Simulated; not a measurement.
# Does disorder add resistance in series? Nb(100) layers with 75 % W

Two lengths of the disordered region are known. What area resistance does the third give?

How it was computed: unnamed code, plane waves with PAW datasets at their recommended cutoffs (420 eV for most), Fermi-Dirac smearing; ballistic transmission by layer matching. The area resistance is RA = A (h/2e²)(1/T − 1/N), with T the zone-mean transmission per spin and N the lead's channels, both averaged over a few energies near the Fermi level; for magnets each spin is taken apart, with h/e², and the two conduct in parallel. Lateral cell 2x2, PBE, a fresh random draw for each length.

The runs, with one result withheld:

```tsv
length (Å)	channels N	RA (fΩ m²)
6.61	10.96	0.498
13.2	10.98	0.914
19.8	10.90	?
```

Worked fit:

Ohm's law makes RA linear in the length: the slope is (0.914 − 0.498)/(13.2 − 6.61) = 0.0628 fΩ m² per Å, or 63 µΩ cm. Then 0.914 + 0.0628 × 6.61. Predicted: 1.33 fΩ m².

**The withheld run.**

1.14 fΩ m², so the prediction is 17 % too high. The three lengths together give 49 µΩ cm. Single draws scatter; these runs don't part the causes of the miss, and leave the question open.

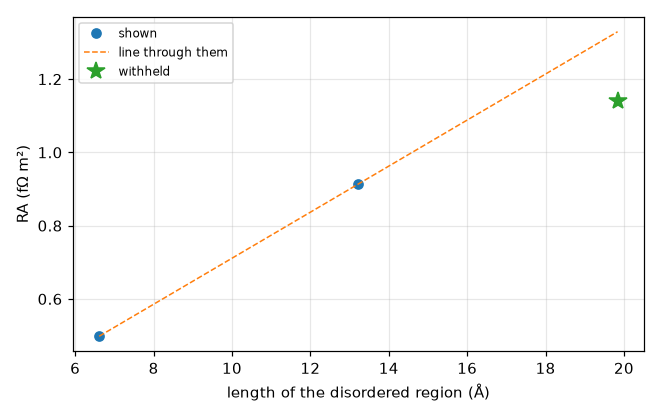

Area resistance against length.

**Limits.** The scatterers repeat sideways with the small cell. The slope is a raw one; a model of isotropic scattering puts it 1.01 times the bulk value over these lengths. Atoms sit unrelaxed on the host's lattice, and the pair may not mix at random in practice. Spin-orbit coupling is left out, which matters for W.

Wall times in the study that this comes from, which may hold more runs than are used here (SCF and transmission, PBE, k-mesh 4×4×1, cutoff 420 eV), all on 4 threads of Arm Neoverse V2, shared host:

| formula | atoms | wall time |
| --- | --- | --- |
| Nb11W3 | 56 | 9.4 min |
| Nb2W | 72 | 23 min |
| Nb13W9 | 88 | 35 min |

[Logs are printed without paths, hosts, clocks, repeated set-up lines and the standing remarks that a program may print on its own settings, such as how far it seeks lower states.]
